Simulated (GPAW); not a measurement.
## Property calculation of C$_{3}$H$_{3}$

The run: property calculation of C$_{3}$H$_{3}$, multiplicity 2, SMILES [C]1=CC1. Method and program: PBE/real-space grid, UKS, scalar-relativistic datasets (GPAW 26.7.0).

The geometry comes from this level: GFN2-xTB.

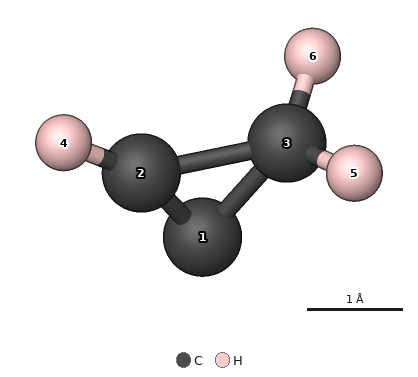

*The structure (ball-and-stick view, seen at a tilt; atoms are numbered from 1 in the order of the input).*

**Summary**

- outcome: converged
- energy relative to the program's reference atoms: −32.9809 eV
- largest force: 0.757 eV/Å
- dipole moment: 1.65 D
- hardware: 1 thread of Intel Xeon @ 2.70GHz, 189 GiB of memory available, shared host
- wall time: 68 s
- peak memory: 0.77 GiB

**Input file (sp.py)**
```python
import numpy as np
from ase.io import read
from ase.units import Debye
from gpaw import GPAW

atoms = read('c3h3.xyz')
atoms.center(vacuum=4.5)
atoms.set_initial_magnetic_moments([0.333333, 0.333333, 0.333333, 0.0, 0.0, 0.0])

gpaw_calc = GPAW(mode='fd',
                 h=0.18,
                 xc='PBE',
                 occupations={'name': 'fermi-dirac', 'width': 0.0, 'fixmagmom': True},
                 maxiter=150,
                 symmetry='off',
                 txt='-')
atoms.calc = gpaw_calc

energy = atoms.get_potential_energy()
print(f'Energy: {energy:.5f} eV')
forces = atoms.get_forces()
print('Forces (eV/Ang)')
for symbol, f in zip(atoms.symbols, forces):
    print(f'{symbol:2} {f[0]:9.4f} {f[1]:9.4f} {f[2]:9.4f}')
dipole = atoms.get_dipole_moment() / Debye
print(f'Dipole                  {np.linalg.norm(dipole):.3f} D')
print('Moments:', atoms.get_magnetic_moments().round(3))
```

**File c3h3.xyz**
```
6

C      0.699400    -0.881640     0.370740
C     -0.367750    -0.785330    -0.334650
C      0.278830     0.534190     0.246570
H     -1.193360    -1.097840    -0.922470
H     -0.214360     1.031210     1.073060
H      0.797250     1.199410    -0.433240
```

Launch command:
```bash
python sp.py > sp.log
```

**What the program printed**
```
__  _  _
 | _ |_)|_||  |
 |__||  | ||/\| - 26.7.0

units:  Angstrom and eV
cores:  1
OpenMP: False

Versions:
  Python: 3.12.14
  ASE:    3.29.0
  Numpy:  2.5.5
  Scipy:  1.18.1
  Libxc:  7.0.0

Input parameters:
  mode=FD(),
  h=0.18,
  maxiter=150,
  occupations=Occupations(name='fermi-dirac', width=0.0, fixmagmom=True),
  symmetry=Symmetry(point_group=False, time_reversal=False),
  xc=XC(name='PBE')

Diagonalizing LCAO Hamiltonian
Converting LCAO to fd mode
        .--------------------------.
       /|                          |
      / |                          |
     /  |                          |
    /   |                          |
   /    |                          |
  /     |                          |
 *      |                          |
 |      |                          |
 |      |          H               |
 |      |          C H             |
 |      |           C              |
 |      |      H C                 |
 |      |                          |
 |      .--------------------------.
 |     /                          /
 |    /                          /
 |   /                          /
 |  /                          /
 | /                          /
 |/                          /
 *--------------------------*

Atoms  # Å, Bohr magnetons
|   | symbol |        x |        y |        z |    initial magnetic moments |
|---|--------|----------|----------|----------|-----------------------------|
| 0 |      C | 6.392760 | 4.716200 | 5.793210 | ( 0.0000,  0.0000,  0.3333) |
| 1 |      C | 5.325610 | 4.812510 | 5.087820 | ( 0.0000,  0.0000,  0.3333) |
| 2 |      C | 5.972190 | 6.132030 | 5.669040 | ( 0.0000,  0.0000,  0.3333) |
| 3 |      H | 4.500000 | 4.500000 | 4.500000 | ( 0.0000,  0.0000,  0.0000) |
| 4 |      H | 5.479000 | 6.629050 | 6.495530 | ( 0.0000,  0.0000,  0.0000) |
| 5 |      H | 6.490610 | 6.797250 | 4.989230 | ( 0.0000,  0.0000,  0.0000) |

Unit cell  # Å
| periodic |         x |         y |         z |   lengths |    angles |
|----------|-----------|-----------|-----------|-----------|-----------|
|       no | 10.990610 |  0.000000 |  0.000000 | 10.990610 | 90.000000 |
|       no |  0.000000 | 11.297250 |  0.000000 | 11.297250 | 90.000000 |
|       no |  0.000000 |  0.000000 | 10.995530 | 10.995530 | 90.000000 |

Number of symmetries: 1
Symmetry operations  # r_c * U_cc + t_c -> r_c
|   | kind |            matrix            |
|---|------|------------------------------|
| 0 |  E   |  1, 0, 0,  0, 1, 0,  0, 0, 1 |

BZ-sampling:
  Number of BZ points: 1
  Number of IBZ points: 1

  Monkhorst-Pack size: [1, 1, 1]
  Monkhorst-Pack shift: [0, 0, 0]

K-points  # in reciprocal-cell coordinates
|   |                                coordinates |     weight |
|---|--------------------------------------------|------------|
| 0 | (  0.00000000,   0.00000000,   0.00000000) | 1.00000000 |

Uniform wave function grid shape: (np.int64(59), np.int64(63), np.int64(59))
Spin-components: 2 (collinear spins)
Bands:           14
Projectors:      24
Spin-degeneracy: 1
Datatype:        float64

  Storage: CPU
  Wave functions: 49_123_872 bytes (49_123_872 per core)

Parallelization:
  kpt:    1
  domain: 1
  band:   1

Density:
  Valence electrons: 15.0
  Components: 2
  Grid points: [60 64 60]
  Charge: 0.0  # |e|

Potential:
  Grid points: [60 64 60]

species:
  C:
    name:    Carbon
    Z:       6.0
    valence: 4
    core:    2
    charge:  0.0  # [|e|]
    file:    C.PBE.gz
    compensation charges:
      type: gauss
      rc: 0.20  # [Å]
      lmax: 2
    cutoffs:
      filter: 1.14  # [Å]
      core: 1.14  # [Å]
    projectors
    | kind |    occ | energy [eV] | rcut [Å] |
    |------|--------|-------------|----------|
    |   2s |  2.000 |     -13.751 |    0.635 |
    |   2p |  2.000 |      -5.284 |    0.635 |
    |    s |        |      13.461 |    0.635 |
    |    p |        |      21.927 |    0.635 |
    |    d |        |       0.000 |    0.635 |

    Using partial waves for C as LCAO basis

  H:
    name:    Hydrogen
    Z:       1.0
    valence: 1
    core:    0
    charge:  0.0  # [|e|]
    file:    H.PBE.gz
    compensation charges:
      type: gauss
      rc: 0.15  # [Å]
      lmax: 2
    cutoffs:
      filter: 0.85  # [Å]
      core: 0.53  # [Å]
    projectors
    | kind |    occ | energy [eV] | rcut [Å] |
    |------|--------|-------------|----------|
    |   1s |  1.000 |      -6.494 |    0.476 |
    |    s |        |      20.717 |    0.476 |
    |    p |        |       0.000 |    0.476 |

    Using partial waves for H as LCAO basis

Reference energy: -3120.354833  # eV

eigensolver:
  PPCG
  Converge bands: occupied
  niter=2

density mixing:
  MSR1-Mixer
  Pratt-step length: 0.05
  Maximum mixing coefficient: 0.75
  Old densities: 10
  SVD Regularization: 0.005
  Good broyden scale: 1.0
  Trust region scale: 1.0
  Backstep threshold: 4.0
  History deletion threshold: 6.0
  Fourier metric: weight=20.0, sigma=0.015

occupation numbers:
  Fixed magnetic moment: 1.000
  # Zero width

FastPoissonSolver using
    Stencil: 6*3+1=19 point O(h^6) finite-difference Laplacian
    FFT axes: []
    FST axes: [np.int64(0), np.int64(2), np.int64(1)]

xc functional:
  name: PBE with 2 nearest neighbor stencil
interpolation: tri-quintic # 5. degree polynomial

Initialization done in: 4.059 s

convergence criteria:
- Maximum [total energy] change in last 3 cyles: 0.0005 eV / valence electron
- Maximum integral of absolute [dens]ity change: 0.0001 electrons / valence electron
- Maximum integral of absolute [eigenst]ate change: 4e-08 eV^2 / valence electron
maximum number of iterations: 150

SCF iterations
|iter     |     time |      energy | eigst |  dens |  magmom |
|---------|----------|-------------|-------|-------|---------|
|iter:   1| 00:00:06 |  -35.956445 | +1.37 |       |  +0.9980|
|iter:   2| 00:00:10 |  -35.530065 | +0.05 | -0.53 |  +0.9981|
|iter:   3| 00:00:14 |  -33.059220 | +0.61 | -0.56 |  +0.9995|
|iter:   4| 00:00:18 |  -32.982297 | +0.13 | -1.11 |  +0.9997|
|iter:   5| 00:00:21 |  -32.983045 | -0.83 | -1.38 |  +0.9999|
|iter:   6| 00:00:25 |  -32.978374c| -1.39 | -1.59 |  +1.0000|
|iter:   7| 00:00:29 |  -32.979943c| -2.11 | -2.08 |  +1.0000|
|iter:   8| 00:00:32 |  -32.980696c| -2.66 | -2.34 |  +1.0000|
|iter:   9| 00:00:36 |  -32.980856c| -3.21 | -2.75 |  +1.0000|
|iter:  10| 00:00:40 |  -32.980907c| -3.66 | -3.02 |  +1.0000|
|iter:  11| 00:00:44 |  -32.980919c| -4.17 | -3.43 |  +1.0000|
|iter:  12| 00:00:47 |  -32.980921c| -4.86 | -3.85 |  +1.0000|
|iter:  13| 00:00:51 |  -32.980921c| -5.45 | -4.30c|  +1.0000|
|iter:  14| 00:00:55 |  -32.980921c| -5.99 | -4.66c|  +1.0000|
|iter:  15| 00:01:00 |  -32.980921c| -6.65 | -5.05c|  +1.0000|
|iter:  16| 00:01:04 |  -32.980921c| -7.09 | -5.34c|  +1.0000|
|iter:  17| 00:01:07 |  -32.980921c| -7.52c| -5.54c|  +1.0000|

Converged in 17 steps
SCF loop duration: 63.056 s (3.709 s/step)
Energy contributions relative to reference atoms: (reference = -3120.354833)

Energy contributions:
  Kinetic:          33.993927
  Coulomb:         -35.554374
  Zero:              0.260468
  External:          0.000000
  Xc:              -31.680943
  Entropy:           0.000000
  Spinorbit:         0.000000
  ----------------------------
  Free energy:     -32.980921
  Extrapolated:    -32.980921

dipole moment: (-0.254580, 0.173897, -0.151005)  # |e|*Ang

Total magnetic moment: (0.000000, 0.000000, 0.999999)

Local magnetic moments
|        x |        y |         z |
|----------|----------|-----------|
| 0.000000 | 0.000000 |  0.226256 |  # C    0
| 0.000000 | 0.000000 |  0.031621 |  # C    1
| 0.000000 | 0.000000 |  0.102550 |  # C    2
| 0.000000 | 0.000000 |  0.001389 |  # H    3
| 0.000000 | 0.000000 | -0.001897 |  # H    4
| 0.000000 | 0.000000 | -0.001911 |  # H    5

Fermi levels: -5.878, -4.263
Eigenvalues  # (at kpt = [0.000, 0.000, 0.000])
| band index |      eig [eV] | occ [0-1] |      eig [eV] | occ [0-1] |
|------------|---------------|-----------|---------------|-----------|
|          0 |       -22.147 |     1.000 |       -21.893 |     1.000 |
|          1 |       -15.387 |     1.000 |       -15.155 |     1.000 |
|          2 |       -13.902 |     1.000 |       -13.703 |     1.000 |
|          3 |       -11.249 |     1.000 |       -11.147 |     1.000 |
|          4 |       -10.276 |     1.000 |        -9.465 |     1.000 |
|          5 |        -8.979 |     1.000 |        -8.540 |     1.000 |
|          6 |        -6.541 |     1.000 |        -6.400 |     1.000 |
|          7 |        -5.878 |     1.000 |        -4.263 |     0.000 |
|          8 |        -1.129 |     0.000 |        -0.787 |     0.000 |
|          9 |        -0.103 |     0.000 |        -0.004 |     0.000 |
|         10 |         0.206 |     0.000 |         0.289 |     0.000 |
|         11 |         0.707 |     0.000 |         0.770 |     0.000 |
|         12 |         0.751 |     0.000 |         0.938 |     0.000 |
|         13 |         1.535 |     0.000 |         1.650 |     0.000 |

Gap: 0.522 eV
Transition (v -> c):
  (s=1, k=0, n=6, [0.00, 0.00, 0.00]) -> (s=0, k=0, n=7, [0.00, 0.00, 0.00])
No difference between direct/indirect transitions
vacuum-level: 0.000  # V
Energy: -32.98092 eV

Forces  # eV/Ang
|        x |        y |        z |
|----------|----------|----------|
|  0.10798 | -0.17862 |  0.03926 |  # C    0
|  0.40925 | -0.23540 |  0.24455 |  # C    1
|  0.14734 |  0.07848 |  0.10711 |  # C    2
| -0.60866 | -0.14878 | -0.42490 |  # H    3
| -0.23382 |  0.20653 |  0.31733 |  # H    4
|  0.18951 |  0.27072 | -0.29154 |  # H    5

Force computation time: 0.093  # s
Forces (eV/Ang)
C     0.1080   -0.1786    0.0393
C     0.4092   -0.2354    0.2446
C     0.1473    0.0785    0.1071
H    -0.6087   -0.1488   -0.4249
H    -0.2338    0.2065    0.3173
H     0.1895    0.2707   -0.2915
Dipole                  1.649 D
Moments: [ 0.226  0.032  0.103  0.001 -0.002 -0.002]
```
